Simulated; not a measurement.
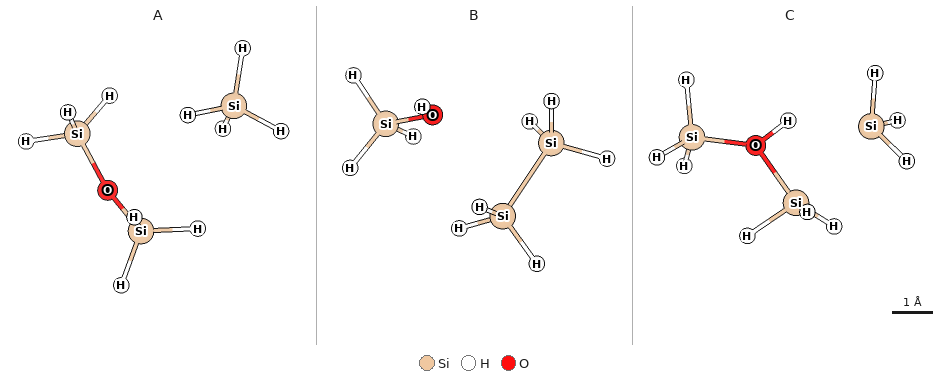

Three geometries of Si$_{3}$H$_{10}$O: a saddle point and the two minima that it joins, in shuffled order. Style: ball-and-stick. Shown at a tilt. Sticks join atoms that are closer than about 1.2 times the sum of their covalent radii (a little more with hydrogen).

Stationary points at PBE0-D4/def2-TZVP, single-point energies with CCSD(T)/CBS, BLYP-D4, CCSD(T) (def2-TZVPP where no basis is named). The energies are electronic, without zero-point or thermal terms, and both ends are the minima reached downhill from the saddle, with any fragments still in contact. CCSD(T)/CBS stands for a frozen-core estimate: MP2 correlation extrapolated from def2-TZVPP and def2-QZVPP, CCSD(T) minus MP2 from the smaller set.

Question: Which frame is the transition state, what reaction does it lead through, and what barrier is to be expected?

Answer: Frame C is the saddle point. Counted by bonded pieces, B holds SiH₄O + Si₂H₆ and A holds SiH₄ + Si₂H₆O. From B over the saddle to A, bonds form: O–Si (3.14 → 1.82 → 1.63 Å), H–Si (3.68 → 2.14 → 1.49 Å). Bonds break: Si–Si (2.34 → 2.73 → 3.98 Å), H–O (0.96 → 1.04 → 3.12 Å). The saddle has one imaginary mode, 515i cm⁻¹. With CCSD(T)/CBS the barrier is 1.83 eV from B and 2.86 eV from A, and A lies 1.03 eV below B.

```
      level  barrier from B (eV)  barrier from A (eV)  A less B (eV)
CCSD(T)/CBS                 1.83                 2.86          −1.03
    BLYP-D4                 1.64                 2.61          −0.97
    CCSD(T)                 1.85                 2.87          −1.02
```

Against CCSD(T)/CBS, CCSD(T) comes closest on the barrier from B (+0.02 eV) and BLYP-D4 misses most (−0.19 eV).

Limits of the set-up: the start holds two separate molecules, 3.0 Å apart at their closest, whose relative position is a soft coordinate.

Wall-clock times with 14 atoms in the input, where recorded: BLYP-D4/def2-TZVPP (3 runs), 1.6 to 1.7 s each; PBE0-D4/def2-TZVP vibrational analysis (3 runs), 1.9 min each; CCSD(T)/def2-TZVPP (3 runs), 2 to 2.1 min each. They ran on 8 threads of Arm Neoverse V1. Launch command: `dft run in.yaml --threads 8 --pin off --events-out ev --progress --plain --max-ram 19148MiB`. Each time covers all that its run computed. The hosts were shared, so the times are rough. The program was a development build.
